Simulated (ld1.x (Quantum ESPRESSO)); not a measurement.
# Pseudopotential generation for niobium: PAW, LDA (PW92)

Do these settings give a usable potential? It is generated, then checked for transferability, scattering, ghosts and hardness.

The numbers are computed with ld1.x (Quantum ESPRESSO) 7.5 (LDA (PW92), scalar-relativistic, spin-unpolarised reference atom).

### Step 1. The atom and the settings

Typed settings, in words:

| Property | Result |
| --- | --- |
| element | niobium (Nb, Z = 41) |
| type | PAW |
| frozen core | [Ar] 3d10 |
| valence charge | 13 |
| reference configuration | 4s2 4p6 4d4 5s1 5p0 |
| partial waves | 4s (bound): rcut 1.70, rcutus 2.00 bohr; 5s (bound): rcut 1.70, rcutus 2.00 bohr; 4p (bound): rcut 1.75, rcutus 2.05 bohr; 5p (bound, empty): rcut 1.75, rcutus 2.05 bohr; 4d (bound): rcut 1.75, rcutus 2.10 bohr; 4d channel at 0.1 Ry: rcut 1.75, rcutus 2.10 bohr |
| local potential | all-electron potential smoothed inside 2.00 bohr (lloc = -1) |
| core correction | Bessel-smoothed model core, default radius (core density twice the valence density) |
| augmentation charge | GAUSS, radius 1.35 bohr |

An earlier all-electron run gives the scale for the radii.

All-electron outer shells of the reference configuration (LDA (PW92), scalar-relativistic, ld1.x):

| shell | level (eV) | outermost node (bohr) | outermost maximum (bohr) |
| --- | --- | --- | --- |
| 3p | -346.47 | 0.17 | 0.39 |
| 3d | -196.59 | – | 0.33 |
| 4s | -58.46 | 0.53 | 1.02 |
| 4p | -34.61 | 0.54 | 1.12 |
| 5s | -4.19 | 1.40 | 3.04 |
| 4d | -3.21 | 0.55 | 1.51 |
| 5p | -1.22 | 1.62 | 4.21 |

### Step 2. The generation run

File Nb.in:

```
 &input
   title='Nb', zed=41., rel=1, dft='PW', iswitch=3,
   config='[Kr] 4d4 5s1 5p0',
   nld=3, rlderiv=2.30, eminld=-6.0, emaxld=5.0, deld=0.02
 /
 &inputp
   pseudotype=3, lpaw=.true., tm=.true., lloc=-1, rcloc=2.00,
   nlcc=.true., new_core_ps=.true.,
   which_augfun='GAUSS', rmatch_augfun=1.35,
   file_pseudopw='Nb.UPF', file_wfcaegen='ae.wfc', file_wfcncgen='nc.wfc', file_beta='beta', file_chi='chi', file_wfcusgen='us.wfc'
 /
6
4S  1  0   2.00   0.00  1.70  2.00  0.0
5S  2  0   1.00   0.00  1.70  2.00  0.0
4P  2  1   6.00   0.00  1.75  2.05  0.0
5P  3  1   0.00   0.00  1.75  2.05  0.0
4D  3  2   4.00   0.00  1.75  2.10  0.0
4D  3  2   0.00   0.10  1.75  2.10  0.0
 &test
   configts(1)='4s2 4p6 4d4 5s1 5p0'
 /
```

The run is started by

```
$ ld1.x < Nb.in > Nb.out
```

The output, Nb.out (without the banner and most projector matrices):

```text
     Program LD1 v.7.5
     --------------------------- All-electron run ----------------------------

     Nb
     scalar relativistic calculation

     atomic number is 41.00
     dft =PW   lsd =0 sic =0 latt =0  beta=0.20 tr2=1.0E-14
     Exchange-correlation= PW
                           (   1   4   0   0   0   0   0)
     mesh =1227 r(mesh) = 100.62774 a.u. xmin = -7.00 dx = 0.01250
     1 Ry =  13.60569312 eV, c = 137.03599908

     n l     nl                  e(Ry)          e(Ha)          e(eV)
     1 0     1S 1( 2.00)     -1380.4395      -690.2197    -18781.8356
     2 0     2S 1( 2.00)      -193.1360       -96.5680     -2627.7485
     2 1     2P 1( 6.00)      -172.5887       -86.2943     -2348.1887
     3 0     3S 1( 2.00)       -32.1809       -16.0905      -437.8437
     3 1     3P 1( 6.00)       -25.4651       -12.7326      -346.4706
     4 0     4S 1( 2.00)        -4.2970        -2.1485       -58.4637
     4 1     4P 1( 6.00)        -2.5439        -1.2719       -34.6115
     3 2     3D 1(10.00)       -14.4491        -7.2245      -196.5896
     4 2     4D 1( 4.00)        -0.2358        -0.1179        -3.2076
     5 0     5S 1( 1.00)        -0.3083        -0.1542        -4.1949
     5 1     5P 1( 0.00)        -0.0897        -0.0449        -1.2207

     final scf error:  2.6E-15 reached in  32 iterations

     Etot =   -7631.091569 Ry,   -3815.545785 Ha, -103826.290084 eV

     Ekin =    7854.867371 Ry,    3927.433686 Ha,  106870.914974 eV
     Encl =  -18393.086457 Ry,   -9196.543228 Ha, -250250.689916 eV
     Eh   =    3136.226939 Ry,    1568.113470 Ha,   42670.541300 eV
     Exc  =    -229.099423 Ry,    -114.549711 Ha,   -3117.056441 eV

     normalization and overlap integrals

     s(1S/1S) =  1.000000  <r> =   0.0361  <r2> =    0.0018  r(max) =   0.0235
     s(2S/2S) =  1.000000  <r> =   0.1582  <r2> =    0.0295  r(max) =   0.1335
     s(2P/2P) =  1.000000  <r> =   0.1378  <r2> =    0.0232  r(max) =   0.1066
     s(3S/3S) =  1.000000  <r> =   0.4441  <r2> =    0.2261  r(max) =   0.3961
     s(3P/3P) =  1.000000  <r> =   0.4465  <r2> =    0.2322  r(max) =   0.3912
     s(4S/4S) =  1.000000  <r> =   1.1576  <r2> =    1.5219  r(max) =   1.0242
     s(4P/4P) =  1.000000  <r> =   1.3025  <r2> =    1.9520  r(max) =   1.1179
     s(3D/3D) =  1.000000  <r> =   0.4333  <r2> =    0.2265  r(max) =   0.3325
     s(4D/4D) =  1.000000  <r> =   2.2161  <r2> =    6.2603  r(max) =   1.5090
     s(5S/5S) =  1.000000  <r> =   3.6832  <r2> =   15.5822  r(max) =   3.0387
     s(5P/5P) =  1.000000  <r> =   5.2701  <r2> =   32.5743  r(max) =   4.2056

     ------------------------ End of All-electron run ------------------------

     --------------------- Generating PAW atomic setup --------------------

      Generating local potential from pseudized AE potential:
      Matching radius rcloc =   2.0000

      Local pseudo, rcloc= 1.987 Estimated cut-off energy=     6.32 Ry

      Computing core charge for nlcc:

       r > 0.76 : true rho core
      Core charge pseudized with two Bessel functions
      Integrated core pseudo-charge :  15.21
      Wfc-us  4S rcutus= 1.987  Estimated cut-off energy=    14.09 Ry
      Wfc-us  5S rcutus= 1.987  Estimated cut-off energy=    28.73 Ry
      Wfc-us  4P rcutus= 2.037  Estimated cut-off energy=    20.42 Ry
      Wfc-us  5P rcutus= 2.037  Estimated cut-off energy=    37.63 Ry
      Wfc-us  4D rcutus= 2.088  Estimated cut-off energy=    26.10 Ry
      Wfc-us  4D rcutus= 2.088  Estimated cut-off energy=    27.30 Ry

     Required augmentation: GAUSS   radius:    1.350000
     Message from routine us2paw:
     GAUSS augmentation functions are ususally harder than BESSEL; use BESSEL instead unless you have discontinuity in local potential

     Estimated PAW energy = -325.266601 Ryd

     The PAW screened D coefficients
     2.78754     2.20884     0.00000     0.00000     0.00000     0.00000
     2.20884     1.01882     0.00000     0.00000     0.00000     0.00000
     0.00000     0.00000    -0.70052     0.16445     0.00000     0.00000
     0.00000     0.00000     0.16445    -0.01679     0.00000     0.00000
     0.00000     0.00000     0.00000     0.00000    -0.29305    -0.20136
     0.00000     0.00000     0.00000     0.00000    -0.20136    -0.13690

     The PAW descreened D coefficients (US)
    -0.16090    -0.77013     0.00000     0.00000     0.00000     0.00000
    -0.77013    -0.91915     0.00000     0.00000     0.00000     0.00000
     0.00000     0.00000     0.66713    -0.57630     0.00000     0.00000
     0.00000     0.00000    -0.57630    -0.54364     0.00000     0.00000
     0.00000     0.00000     0.00000     0.00000     0.52549     0.41275
     0.00000     0.00000     0.00000     0.00000     0.41275     0.32226

     ------------------- End of pseudopotential generation -------------------

     [... the all-electron block is printed once more ...]


     Computing logarithmic derivative in   2.29377
     Computing logarithmic derivative in   2.29377
     Computing the partial wave expansion
     R is outside the sphere for l=    0 j= 0.00
     R is outside the sphere for l=    0 j= 0.00
     R is outside the sphere for l=    1 j= 0.00
     R is outside the sphere for l=    1 j= 0.00
     R is outside the sphere for l=    2 j= 0.00
     R is outside the sphere for l=    2 j= 0.00

     ---------------------- Testing the pseudopotential ----------------------

     Nb
     scalar relativistic calculation

     atomic number is 41.00   valence charge is 13.00
     dft = SLA  PW   NOGX NOGC   lsd =0 sic =0 latt =0  beta=0.20 tr2=1.0E-14
     mesh =1227 r(mesh) = 100.62774 xmin = -7.00 dx = 0.01250

     n l     nl             e AE (Ry)        e PS (Ry)    De AE-PS (Ry)
     1 0     4S   1( 2.00)       -4.29700       -4.29698       -0.00002
     2 1     4P   1( 6.00)       -2.54390       -2.54388       -0.00001
     3 2     4D   1( 4.00)       -0.23575       -0.23575       -0.00000
     2 0     5S   1( 1.00)       -0.30832       -0.30832       -0.00000
     3 1     5P   1( 0.00)       -0.08972       -0.08972       -0.00000

     eps = 6.3E-15  iter =  6

     Etot =   -7631.091569 Ry,   -3815.545785 Ha, -103826.290084 eV
     Etotps =  -325.266598 Ry,    -162.633299 Ha,   -4425.477513 eV

     Ekin =     164.621588 Ry,      82.310794 Ha,    2239.790807 eV
     Encl =    -353.633317 Ry,    -176.816659 Ha,   -4811.426395 eV
     Ehrt =      92.844629 Ry,      46.422314 Ha,    1263.215525 eV
     Ecxc =    -229.099497 Ry,    -114.549749 Ha,   -3117.057451 eV
     (Ecc =     -53.826672 Ry,     -26.913336 Ha,    -732.349174 eV)

     ---------------------- End of pseudopotential test ----------------------
```

Run time: 3.3 s. Hardware: 1 thread of Neoverse-N1, shared host. (Generation and the later configuration tests together.)

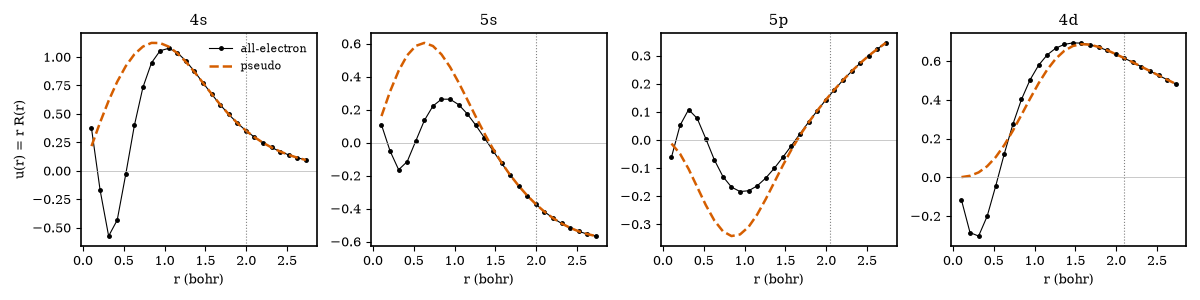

All-electron and pseudo partial waves (4s, 5s, 5p, 4d), with the matching radii dotted. The curves join 26 sampled radii, too few to resolve the innermost nodes.

[end of part 1 of 2]
